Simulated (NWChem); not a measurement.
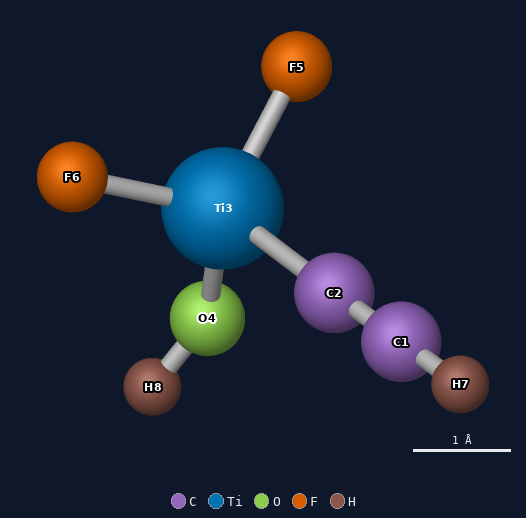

Fig. 1: The structure as given in the input (ball-and-stick view, seen at a tilt; atoms are numbered from 1 in the order of the input). Sticks mark near contacts.

## Run report: C2H2F2OTi, energy and gradient calculation

C2H2F2OTi, SMILES C#[C][Ti]([OH])([F])[F], computed with B3LYP/6-31G*, RKS (NWChem 7.3.0).

The geometry comes from this level: PBE0-D4/def2-TZVP.

## Input
```
echo
start input
title "C2H2F2OTi"
memory stack 880 mb heap 220 mb global 1100 mb
charge 0
geometry units angstroms noautosym nocenter noautoz
C      1.390800    -1.352800    -1.371000
C      0.781700    -0.555600    -0.688200
Ti    -0.200100     0.795400     0.450900
O     -1.850300     0.211200     0.648400
F     -0.201100     2.344200    -0.360300
F      0.613600     0.882700     1.994400
H      1.928600    -2.051200    -1.972400
H     -2.370900    -0.331100     1.242500
end
basis
* library 6-31G*
end
dft
xc b3lyp
grid fine
convergence energy 1e-08
iterations 100
mulliken
print low
end
task dft gradient
```

Hardware: 1 thread of Intel Xeon (Sapphire Rapids), 16 GiB of memory available, shared host.

Launch command:
```bash
nwchem input.nw > input.out
```

## The program's output
```
============================== echo of input deck ==============================
echo
start input
title "C2H2F2OTi"
memory stack 880 mb heap 220 mb global 1100 mb
charge 0
geometry units angstroms noautosym nocenter noautoz
C      1.390800    -1.352800    -1.371000
C      0.781700    -0.555600    -0.688200
Ti    -0.200100     0.795400     0.450900
O     -1.850300     0.211200     0.648400
F     -0.201100     2.344200    -0.360300
F      0.613600     0.882700     1.994400
H      1.928600    -2.051200    -1.972400
H     -2.370900    -0.331100     1.242500
end
basis
* library 6-31G*
end
dft
xc b3lyp
grid fine
convergence energy 1e-08
iterations 100
mulliken
print low
end
task dft gradient
================================================================================

             Northwest Computational Chemistry Package (NWChem) 7.3.0
             --------------------------------------------------------

           Job information
           ---------------

    nwchem branch   = 7.3.0
    use scalapack   = T
    input           = input.nw
    prefix          = input.
    data base       = ./input.db
    status          = startup
    nproc           =        1

           Memory information
           ------------------

    heap     =     28835834 doubles =      220.0 Mbytes
    stack    =    115343359 doubles =      880.0 Mbytes
    global   =    144179200 doubles =     1100.0 Mbytes (distinct from heap & stack)
    total    =    288358393 doubles =     2200.0 Mbytes
    verify   = yes
    hardfail = no

           Directory information
           ---------------------

  0 permanent = .
  0 scratch   = .

                                NWChem Input Module
                                -------------------

                                     C2H2F2OTi
                                     ---------

 Scaling coordinates for geometry "geometry" by  1.889725989
 (inverse scale =  0.529177249)

                             Geometry "geometry" -> ""
                             -------------------------

 Output coordinates in angstroms (scale by  1.889725989 to convert to a.u.)

  No.       Tag          Charge          X              Y              Z
 ---- ---------------- ---------- -------------- -------------- --------------
    1 C                    6.0000     1.39080000    -1.35280000    -1.37100000
    2 C                    6.0000     0.78170000    -0.55560000    -0.68820000
    3 Ti                  22.0000    -0.20010000     0.79540000     0.45090000
    4 O                    8.0000    -1.85030000     0.21120000     0.64840000
    5 F                    9.0000    -0.20110000     2.34420000    -0.36030000
    6 F                    9.0000     0.61360000     0.88270000     1.99440000
    7 H                    1.0000     1.92860000    -2.05120000    -1.97240000
    8 H                    1.0000    -2.37090000    -0.33110000     1.24250000

      Atomic Mass
      -----------

      C                 12.000000
      Ti                45.948000
      O                 15.994910
      F                 18.998400
      H                  1.007825

 Effective nuclear repulsion energy (a.u.)     355.8806974625

            Nuclear Dipole moment (a.u.)
            ----------------------------
        X                 Y               Z
 ---------------- ---------------- ----------------
    -5.4790715313    65.0024166100    31.6128481178

            XYZ format geometry
            -------------------
     8
 geometry
 C                     1.39080000    -1.35280000    -1.37100000
 C                     0.78170000    -0.55560000    -0.68820000
 Ti                   -0.20010000     0.79540000     0.45090000
 O                    -1.85030000     0.21120000     0.64840000
 F                    -0.20110000     2.34420000    -0.36030000
 F                     0.61360000     0.88270000     1.99440000
 H                     1.92860000    -2.05120000    -1.97240000
 H                    -2.37090000    -0.33110000     1.24250000

 ==============================================================================
                                internuclear distances
 ------------------------------------------------------------------------------
       center one      |      center two      | atomic units |  angstroms
 ------------------------------------------------------------------------------
    2 C                |   1 C                |     2.29331  |     1.21357
    3 Ti               |   2 C                |     3.82018  |     2.02155
    4 O                |   3 Ti               |     3.32906  |     1.76166
    5 F                |   3 Ti               |     3.30396  |     1.74838
    6 F                |   3 Ti               |     3.30141  |     1.74703
    7 H                |   1 C                |     2.01650  |     1.06709
    8 H                |   4 O                |     1.81066  |     0.95816
 ------------------------------------------------------------------------------
                         number of included internuclear distances:          7
 ==============================================================================

 ==============================================================================
                                 internuclear angles
 ------------------------------------------------------------------------------
        center 1       |       center 2       |       center 3       |  degrees
 ------------------------------------------------------------------------------
    2 C                |   1 C                |   7 H                |   179.81
    1 C                |   2 C                |   3 Ti               |   178.86
    2 C                |   3 Ti               |   4 O                |   107.25
    2 C                |   3 Ti               |   5 F                |   109.32
    2 C                |   3 Ti               |   6 F                |   107.76
    4 O                |   3 Ti               |   5 F                |   110.20
    4 O                |   3 Ti               |   6 F                |   110.72
    5 F                |   3 Ti               |   6 F                |   111.46
    3 Ti               |   4 O                |   8 H                |   140.01
 ------------------------------------------------------------------------------
                            number of included internuclear angles:          9
 ==============================================================================

 Summary of "ao basis" -> "" (cartesian)
 ------------------------------------------------------------------------------
       Tag                 Description            Shells   Functions and Types
 ---------------- ------------------------------  ------  ---------------------
 *                           6-31G*                   on all atoms

                                 NWChem DFT Module
                                 -----------------

                                     C2H2F2OTi

                      Basis "ao basis" -> "ao basis" (cartesian)
                      -----
  [basis functions not shown]

 Summary of "ao basis" -> "ao basis" (cartesian)
 ------------------------------------------------------------------------------
       Tag                 Description            Shells   Functions and Types
 ---------------- ------------------------------  ------  ---------------------
 C                           6-31G*                  6       15   3s2p1d
 Ti                          6-31G*                 12       39   5s4p2d1f
 O                           6-31G*                  6       15   3s2p1d
 F                           6-31G*                  6       15   3s2p1d
 H                           6-31G*                  2        2   2s

  Caching 1-el integrals
   Time after variat. SCF:      1.1

     ---------------------------------------------
      Total Density - Mulliken Population Analysis
     ---------------------------------------------

    Atom       Charge   Shell Charges
 -----------   ------   -------------------------------------------------------
    1 C    6     6.17   2.00  0.78  1.81  0.64  0.93  0.02
    2 C    6     6.67   2.00  0.80  2.00  0.70  1.16  0.01
    3 Ti  22    19.22   2.00  2.00  6.00  1.99  5.98  0.15  0.18  0.09  0.06  0.25  0.49  0.05
    4 O    8     9.24   2.00  0.95  3.28  0.87  2.09  0.05
    5 F    9     9.76   2.00  1.01  3.57  0.86  2.22  0.10
    6 F    9     9.76   2.00  1.01  3.57  0.86  2.22  0.10
    7 H    1     0.73   0.43  0.31
    8 H    1     0.44   0.35  0.09
   Time prior to 1st pass:      1.1

           Memory utilization after 1st SCF pass:
           Heap Space remaining (MW):        0.00                 625
          Stack Space remaining (MW):      115.34           115342540

   convergence    iter        energy       DeltaE   RMS-Dens  Diis-err    time
 ---------------- ----- ----------------- --------- --------- ---------  ------
 d= 0,ls=0.0,diis     1  -1201.3832273403 -1.56D+03  7.36D-02  4.21D+00     4.4
 d= 0,ls=0.5,diis     2  -1184.6216325681  1.68D+01  2.47D-02  2.05D+02     7.8
 d= 0,ls=0.5,diis     3  -1193.0393394579 -8.42D+00  1.31D-02  1.15D+02    11.1
 d= 0,ls=0.5,diis     4  -1196.8247729539 -3.79D+00  1.31D-02  6.74D+01    14.1
 d= 0,ls=0.5,diis     5  -1199.7611775568 -2.94D+00  1.32D-02  2.57D+01    17.2
 d= 0,ls=0.5,diis     6  -1201.4219821504 -1.66D+00  7.68D-03  4.20D+00    20.3
 d= 0,ls=0.5,diis     7  -1201.8131793865 -3.91D-01  3.43D-03  2.26D-01    23.4
  Resetting Diis
 d= 0,ls=0.5,diis     8  -1201.8594495138 -4.63D-02  1.97D-03  2.85D-02    26.6
 d= 0,ls=0.5,diis     9  -1201.8698235860 -1.04D-02  2.17D-03  2.93D-02    30.2
 d= 0,ls=0.5,diis    10  -1201.8749864377 -5.16D-03  9.26D-04  2.29D-02    33.5
 d= 0,ls=0.5,diis    11  -1201.8791501704 -4.16D-03  7.18D-04  3.37D-03    37.1
 d= 0,ls=0.5,diis    12  -1201.8811690372 -2.02D-03  5.48D-04  1.73D-03    40.9
 d= 0,ls=0.5,diis    13  -1201.8822528965 -1.08D-03  3.75D-04  9.61D-04    44.5
 d= 0,ls=0.5,diis    14  -1201.8828235839 -5.71D-04  2.74D-04  6.69D-04    48.1
 d= 0,ls=0.5,diis    15  -1201.8831517904 -3.28D-04  2.01D-04  3.37D-04    51.3
 d= 0,ls=0.5,diis    16  -1201.8833310943 -1.79D-04  1.47D-04  1.39D-04    54.6
 d= 0,ls=0.5,diis    17  -1201.8834240076 -9.29D-05  1.07D-04  7.10D-05    58.3
 d= 0,ls=0.5,diis    18  -1201.8834727915 -4.88D-05  7.72D-05  3.82D-05    61.9
 d= 0,ls=0.5,diis    19  -1201.8834984189 -2.56D-05  5.54D-05  2.13D-05    65.4
 d= 0,ls=0.5,diis    20  -1201.8835120188 -1.36D-05  4.00D-05  1.04D-05    68.6
 d= 0,ls=0.5,diis    21  -1201.8835190188 -7.00D-06  2.89D-05  5.54D-06    72.1
 d= 0,ls=0.5,diis    22  -1201.8835226742 -3.66D-06  2.09D-05  2.98D-06    75.4
 d= 0,ls=0.5,diis    23  -1201.8835245979 -1.92D-06  1.51D-05  1.55D-06    78.8
 d= 0,ls=0.5,diis    24  -1201.8835256052 -1.01D-06  1.09D-05  7.89D-07    82.0
 d= 0,ls=0.5,diis    25  -1201.8835261291 -5.24D-07  7.86D-06  4.09D-07    85.3
 d= 0,ls=0.5,diis    26  -1201.8835264013 -2.72D-07  5.68D-06  2.17D-07    88.7
 d= 0,ls=0.5,diis    27  -1201.8835265438 -1.42D-07  4.10D-06  1.13D-07    92.4
 d= 0,ls=0.5,diis    28  -1201.8835266179 -7.42D-08  2.96D-06  5.93D-08    95.8
 d= 0,ls=0.5,diis    29  -1201.8835266566 -3.87D-08  2.14D-06  3.13D-08    99.4
 d= 0,ls=0.5,diis    30  -1201.8835266769 -2.02D-08  1.54D-06  1.62D-08   102.9
 d= 0,ls=0.5,diis    31  -1201.8835266874 -1.06D-08  1.11D-06  8.46D-09   106.7
 d= 0,ls=0.5,diis    32  -1201.8835266929 -5.50D-09  8.05D-07  4.44D-09   110.5

         Total DFT energy =    -1201.883526695802
      One electron energy =    -2358.576237641669
           Coulomb energy =      883.972969623818
    Exchange-Corr. energy =      -83.160956140409
 Nuclear repulsion energy =      355.880697462457

 Numeric. integr. density =       61.999999883073

     Total iterative time =    112.9s

     ---------------------------------------------
      Total Density - Mulliken Population Analysis
     ---------------------------------------------

    Atom       Charge   Shell Charges
 -----------   ------   -------------------------------------------------------
    1 C    6     6.29   1.99  0.73  1.97  0.62  0.98 -0.00
    2 C    6     6.23   1.99  0.72  1.93  0.57  1.04 -0.01
    3 Ti  22    20.58   2.00  2.00  5.99  2.08  6.13  0.07  0.38  0.04  0.08  0.84  1.04 -0.06
    4 O    8     8.74   1.99  0.90  2.93  0.97  1.92  0.03
    5 F    9     9.40   1.99  0.95  3.29  0.98  2.12  0.06
    6 F    9     9.40   1.99  0.95  3.29  0.98  2.12  0.06
    7 H    1     0.81   0.51  0.30
    8 H    1     0.56   0.46  0.09

     -------------------------------------------
      Total Density - Lowdin Population Analysis
     -------------------------------------------

    Atom       Charge   Shell Charges
 -----------   ------   -------------------------------------------------------
    1 C    6     6.16   1.98  0.38  1.75  0.34  1.23  0.48
    2 C    6     6.23   1.98  0.39  1.74  0.37  1.27  0.49
    3 Ti  22    21.05   2.00  1.99  5.95  0.87  4.91  0.16  0.58  0.09  0.19  1.88  1.32  1.12
    4 O    8     8.55   1.98  0.71  2.80  0.45  2.06  0.54
    5 F    9     9.30   1.98  0.86  3.18  0.53  2.24  0.51
    6 F    9     9.30   1.98  0.86  3.18  0.53  2.24  0.51
    7 H    1     0.80   0.46  0.34
    8 H    1     0.62   0.42  0.20

                         DFT ENERGY GRADIENTS

    atom               coordinates                        gradient
                 x          y          z           x          y          z
   1 C       2.628231  -2.556421  -2.590814   -0.009173   0.011866   0.010166
   2 C       1.477199  -1.049932  -1.300509    0.008383  -0.011353  -0.009575
   3 Ti     -0.378134   1.503088   0.852077   -0.002890  -0.001625  -0.000720
   4 O      -3.496560   0.399110   1.225298    0.000577  -0.003886   0.005152
   5 F      -0.380024   4.429896  -0.680868   -0.000177  -0.000211  -0.000365
   6 F       1.159536   1.668061   3.768870   -0.000216  -0.000589   0.000073
   7 H       3.644526  -3.876206  -3.727296   -0.000632   0.000887   0.000764
   8 H      -4.480351  -0.625688   2.347985    0.004129   0.004909  -0.005496

 Task  times  cpu:      130.6s     wall:      130.6s
 Total times  cpu:      130.7s     wall:      130.7s
```

## Results in brief

```json
{"quantity": "outcome", "value": "converged"}
{"quantity": "total energy", "value": "−1201.883527 hartree"}
{"quantity": "largest force", "value": "0.932 eV/Å"}
{"quantity": "wall time", "value": "2.2 min"}
{"quantity": "peak memory", "value": "0.14 GiB"}
```
